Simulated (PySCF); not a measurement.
**Atomic calculation, with input and output: Ga²⁺**

Ga²⁺, configuration 1s2 2s2 2p6 3s2 3p6 3d10 4s1, multiplicity 2. Computed at this level: unrestricted TPSS, cc-pVTZ-PP with ECP10, scalar-relativistic core potential (PySCF).

Input:
```python
from pyscf import gto, scf, dft, mp, cc
import basis_set_exchange as bse
txt = bse.get_basis("cc-pVTZ-PP", elements=["Ga"], fmt="nwchem", header=False)
cut = txt.index("\nECP")
mol = gto.M(atom="Ga 0 0 0", charge=2, spin=1, symmetry="D2h",
            basis=gto.basis.parse(txt[:cut]),
            ecp={"Ga": gto.basis.parse_ecp(txt[cut:])})
mf = dft.UKS(mol, xc="TPSS")
mf.irrep_nelec = {'Ag': (4, 3), 'B1g': (1, 1), 'B2g': (1, 1), 'B3g': (1, 1), 'B1u': (1, 1), 'B2u': (1, 1), 'B3u': (1, 1)}
mf.kernel()
```

The script is an equivalent of what the driver set up; the driver started from orbitals of its own, so the log can be shorter than this script's would be, and it computed the properties (radii, ⟨L²⟩, response) afterwards. It also set what the script leaves out: ang = 26. It held the occupations shell by shell, which the script's counts by irreducible representation don't always enforce.

Launched within a batch (the task file carries these settings):
```bash
OMP_NUM_THREADS=1 python <driver script> TASK.json OUT
```

Output (extracts):
```
damping factor = 0
level_shift factor = 0
DIIS = <class 'pyscf.scf.diis.CDIIS'>
diis_start_cycle = 1
diis_space = 10
diis_damp = 0
SCF conv_tol = 1e-09
SCF conv_tol_grad = None
number electrons alpha = 10  beta = 9
XC functionals = TPSS
    J. Tao, J. P. Perdew, V. N. Staroverov, and G. E. Scuseria.,  Phys. Rev. Lett. 91, 146401 (2003)
    J. P. Perdew, J. Tao, V. N. Staroverov, and G. E. Scuseria.,  J. Chem. Phys. 120, 6898 (2004)
    J. Tao, J. P. Perdew, V. N. Staroverov, and G. E. Scuseria.,  Phys. Rev. Lett. 91, 146401 (2003)
    J. P. Perdew, J. Tao, V. N. Staroverov, and G. E. Scuseria.,  J. Chem. Phys. 120, 6898 (2004)
cycle= 1 E= -258.41190434664  delta_E= -0.00351  |g|= 0.129  |ddm|= 0.532
cycle= 2 E= -258.412486544036  delta_E= -0.000582  |g|= 0.118  |ddm|= 0.292
cycle= 3 E= -258.416301104476  delta_E= -0.00381  |g|= 0.000602  |ddm|= 0.139
cycle= 4 E= -258.416301197474  delta_E= -9.3e-08  |g|= 4.01e-06  |ddm|= 0.000935
cycle= 5 E= -258.416301197479  delta_E= -4.66e-12  |g|= 1.67e-06  |ddm|= 1.11e-05
converged SCF energy = -258.416301197479  <S^2> = 0.75065413  2S+1 = 2.000654
```

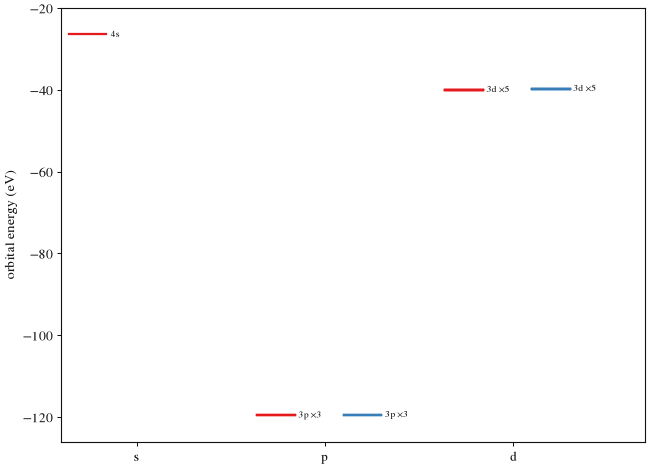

*Orbital energies of the mean field, from the top down to −119.5 eV, by angular momentum, α spin at the left of each column and β at the right; ×n counts the orbitals under one label.*

The highest filled orbital is 4s α at −26.4 eV, the lowest empty one s β at −24.8 eV.

Outcome:

- outcome: converged
- total energy (valence electrons, under a core potential): −258.416301 hartree
- ⟨S²⟩: 0.751
- SCF iterations: 5
- hardware: 1 thread of Arm Neoverse V1, 23 GiB of memory available, shared host

What is odd here:

The input is odd on purpose: angular grid far too coarse. The program ran to the end. The state is spherical (⟨L²⟩ = 0), so a coarse angular grid should matter little or not at all here.

Timing: the PySCF run behind this took 0.12 s (wall time) on one thread of Arm Neoverse V1. The machine was shared with other jobs. Work shared with other runs, such as the integrals, isn't counted.
